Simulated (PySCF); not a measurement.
# Run report: C8H20O2Si, NMR shielding calculation

The run: NMR shielding calculation of C8H20O2Si (SiEt2(OEt)2), SMILES CCO[Si](CC)(CC)OCC. Method and program: GIAO PBE0/pcSseg-1 NMR shielding, non-relativistic, gas phase (PySCF 2.14.0).

The geometry comes from this level: PBE0-D3(BJ)/def2-SVP. It belongs to a series of runs on one base structure; here: two ligands: Cl to OEt. Figures and captions count atoms from 1; the log counts them from 0 in places.

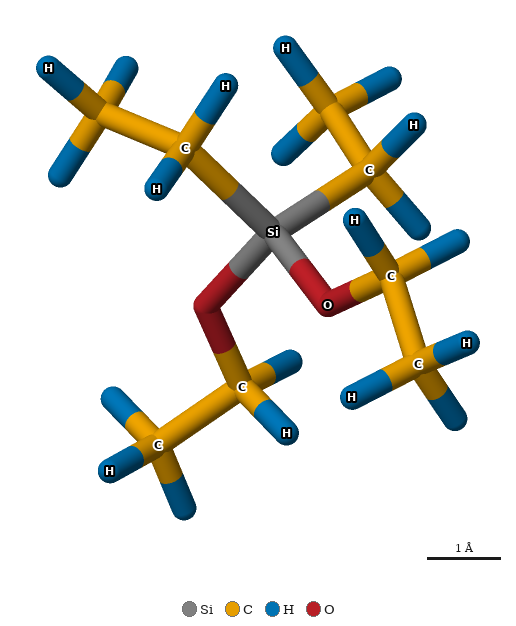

The input geometry (stick view, seen at a tilt).

## Input file
```
{"job": {"kind": "nmr", "xc": "PBE0", "basis": "pcSseg-1"}, "charge": 0, "multiplicity": 1}
Si     0.189827    -0.070707     0.253203
C      0.260282     0.128937     2.113467
C      0.237488     1.571925     2.614721
H      1.147887    -0.405552     2.496600
H     -0.612248    -0.422235     2.507475
H      0.204704     1.620159     3.714564
H      1.126593     2.134260     2.289955
H     -0.641277     2.106112     2.223660
C      1.840925     0.110886    -0.622521
C      2.509063     1.474280    -0.458120
H      1.663199    -0.106733    -1.691012
H      2.512611    -0.693137    -0.271006
H      3.438259     1.552800    -1.044389
H      1.842161     2.288835    -0.781897
H      2.771336     1.673767     0.592820
O     -0.883897     1.076717    -0.285254
C     -1.331582     1.193170    -1.613835
C     -2.455363     2.200720    -1.680150
H     -0.499695     1.513471    -2.272046
H     -1.676176     0.211164    -1.986858
H     -2.817447     2.316496    -2.713056
H     -3.296562     1.877730    -1.048684
H     -2.114752     3.182189    -1.317388
O     -0.476197    -1.544854    -0.163555
C      0.052613    -2.814231     0.110523
C     -0.917847    -3.876220    -0.352234
H      1.027278    -2.949383    -0.399322
H      0.245104    -2.931434     1.195558
H     -0.526906    -4.884500    -0.147476
H     -1.882914    -3.761822     0.163530
H     -1.097899    -3.783532    -1.433785
```

The first line tells a small driver script what to run in PySCF; the rest is the geometry in Å.

Hardware: 2 CPU threads, shared host.

Run as:
```bash
OMP_NUM_THREADS=2 python <driver script> task.json out
```

## The program's output
```
coarse grid: 24888 points
cycle   1  E = -755.9135314799  dE =  9.083e-01  |g| = 9.844e-01  |ddm| = 4.697e+00
cycle   2  E = -755.7100988056  dE =  2.034e-01  |g| = 1.440e+00  |ddm| = 2.143e+00
cycle   3  E = -756.1028449423  dE = -3.927e-01  |g| = 1.538e-01  |ddm| = 1.469e+00
cycle   4  E = -756.1073124297  dE = -4.467e-03  |g| = 4.950e-02  |ddm| = 1.478e-01
cycle   5  E = -756.1078885612  dE = -5.761e-04  |g| = 6.060e-03  |ddm| = 4.150e-02
cycle   6  E = -756.1078958317  dE = -7.271e-06  |g| = 1.895e-03  |ddm| = 6.715e-03
final grid: 231448 points
cycle   7  E = -756.1928741979  dE = -5.139e-05  |g| = 1.505e-02  |ddm| = 3.451e-02
cycle   8  E = -756.1928293651  dE =  4.483e-05  |g| = 2.153e-02  |ddm| = 2.485e-02
cycle   9  E = -756.1929211145  dE = -9.175e-05  |g| = 1.977e-03  |ddm| = 1.566e-02
cycle  10  E = -756.1929219322  dE = -8.176e-07  |g| = 1.900e-04  |ddm| = 1.864e-03
cycle  11  E = -756.1929219393  dE = -7.078e-09  |g| = 6.238e-05  |ddm| = 2.355e-04
cycle  12  E = -756.1929219401  dE = -8.017e-10  |g| = 1.886e-05  |ddm| = 8.532e-05
```

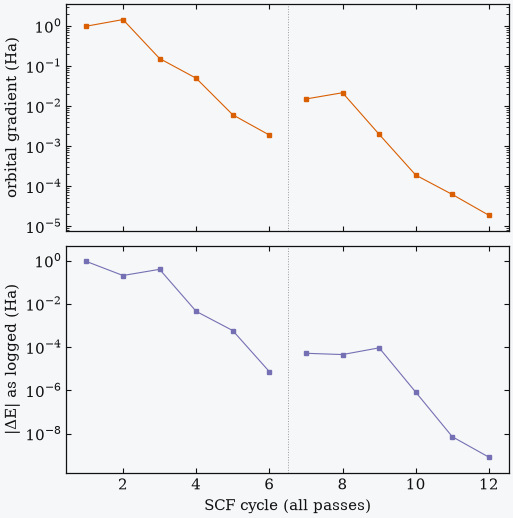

Convergence of the self-consistent field: orbital gradient and size of the energy change against the SCF cycle. The dotted line marks the change from a coarse to the final integration grid. The first 6 cycles use a coarse grid, the final grid takes over at cycle 7, and the field converges after 12 cycles in all.

```
converged SCF energy = -756.1929219401

GIAO shielding tensors (ppm)
atom      isotropic    diamagn.    paramagn.     s11        s22        s33       span
  0 Si     354.311     887.386    -533.074    330.252    350.263    382.419     52.167
  1 C      176.315     260.861     -84.547    170.178    176.774    181.991     11.813
  2 C      175.114     246.679     -71.565    168.549    171.996    184.797     16.248
  3 H       30.810      34.807      -3.997     26.641     29.891     35.899      9.259
  4 H       30.710      35.310      -4.600     25.594     30.129     36.408     10.814
  5 H       30.183      28.025       2.158     24.843     27.299     38.408     13.565
  6 H       30.448      31.396      -0.948     25.283     30.188     35.875     10.592
  7 H       29.873      31.857      -1.984     24.363     30.169     35.088     10.725
  8 C      177.793     261.298     -83.505    169.239    178.704    185.436     16.197
  9 C      175.744     247.461     -71.717    170.244    172.493    184.494     14.250
 10 H       30.605      36.400      -5.794     26.670     29.457     35.688      9.018
 11 H       30.814      35.397      -4.583     25.859     30.348     36.234     10.375
 12 H       30.092      28.448       1.644     24.827     27.202     38.246     13.418
 13 H       30.238      32.178      -1.940     25.270     30.096     35.350     10.080
 14 H       30.386      31.433      -1.047     25.346     29.762     36.050     10.704
 15 O      278.543     405.544    -127.001    233.891    282.752    318.987     85.096
 16 C      125.669     245.474    -119.805     98.872    111.226    166.908     68.036
 17 C      164.470     246.310     -81.840    147.333    161.926    184.152     36.820
 18 H       27.670      33.091      -5.421     21.716     28.891     32.404     10.688
 19 H       27.363      33.561      -6.198     21.137     29.051     31.900     10.763
 20 H       30.323      26.772       3.551     26.221     27.198     37.550     11.329
 21 H       29.827      29.642       0.185     25.918     28.418     35.147      9.229
 22 H       29.827      29.176       0.651     25.863     28.606     35.012      9.150
 23 O      269.572     407.870    -138.297    225.864    255.291    327.561    101.697
 24 C      125.494     243.333    -117.839     99.095    111.286    166.102     67.006
 25 C      164.027     246.440     -82.412    146.621    161.355    184.104     37.483
 26 H       27.826      32.223      -4.397     21.714     29.225     32.539     10.825
 27 H       27.802      31.959      -4.157     21.851     29.029     32.527     10.675
 28 H       30.392      26.095       4.297     26.360     27.275     37.540     11.180
 29 H       29.901      29.521       0.380     26.020     28.523     35.160      9.140
 30 H       29.894      29.640       0.254     26.006     28.633     35.043      9.037
```

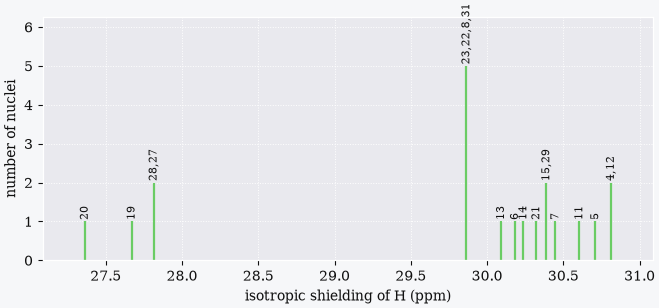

Isotropic shieldings of the hydrogen nuclei in this fixed geometry, labelled by atom number; shielding grows to the right, so chemical shift grows to the left. The least shielded is H20 (27.4 ppm), the most shielded H12 (30.8 ppm).

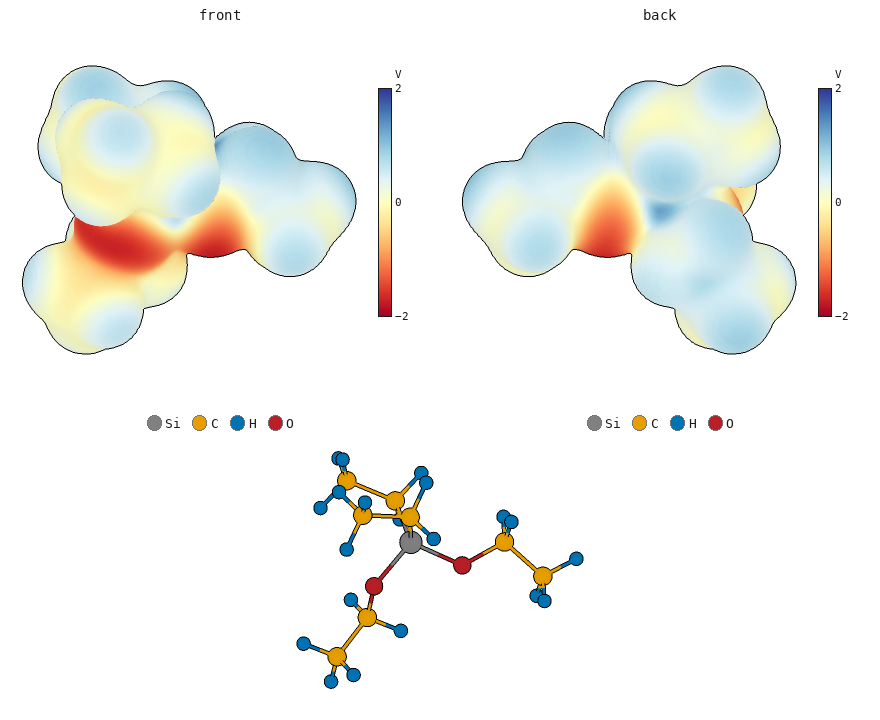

The electrostatic potential painted on the density surface at 0.004 e/bohr³, seen at a tilt and from behind; the colour scale runs from red (negative) to blue (positive). The bare structure is drawn below in the same view. Its dipole moment is 1.48 D.

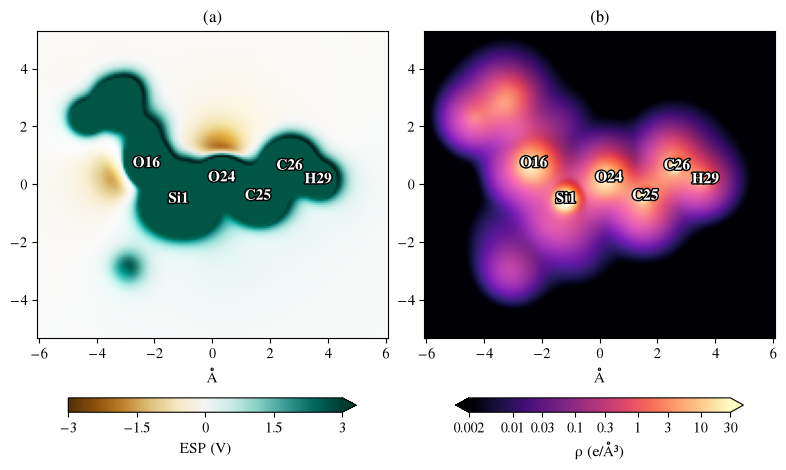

(a) electrostatic potential; (b) total electron density on the plane of atoms C25, C26 and H29. The section cuts through Si, O, C and H sites. C–O (1.40 Å): ρ at the midpoint is about 2 e/Å³, with its minimum of 1.8 e/Å³ about 0.5 Å from C. C–C (1.51 Å): ρ at the midpoint is about 1.7 e/Å³. Si–O (1.66 Å): ρ at the midpoint is about 1.1 e/Å³. C–H (1.10 Å): ρ at the midpoint is about 1.9 e/Å³.

## Results in brief

- outcome: converged
- total energy: −756.192922 hartree
- HOMO: −7.31 eV
- LUMO: 1.11 eV
- dipole moment: 1.48 D
- isotropic shielding, Si: 354.3 ppm
- isotropic shielding, C: 125.5 to 177.8 ppm
- isotropic shielding, H: 27.4 to 30.8 ppm
- isotropic shielding, O: 269.6 to 278.5 ppm
- wall time: 1.7 min (CPU time 4 min)
- peak memory: 2.3 GiB

Hardware: 2 threads of AMD EPYC 7R43. The machine was shared with other jobs.
